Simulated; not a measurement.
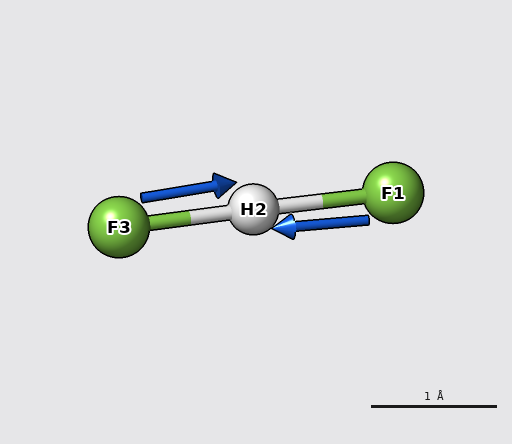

Arrows show the forces on the atoms, 1 Å of arrow for 1 eV/Å; forces under a tenth of the largest aren't drawn. State: charge −1, singlet. Level of theory: RHF/def2-SVP.

List the force components in the frame of the picture (x right, y up, z towards the viewer), in eV/Å.

```csv
atom,Fx,Fy,Fz
F1,−0.78,−0.07,0.25
H2,0.01,−0.06,−0.03
F3,0.77,0.13,−0.22
```
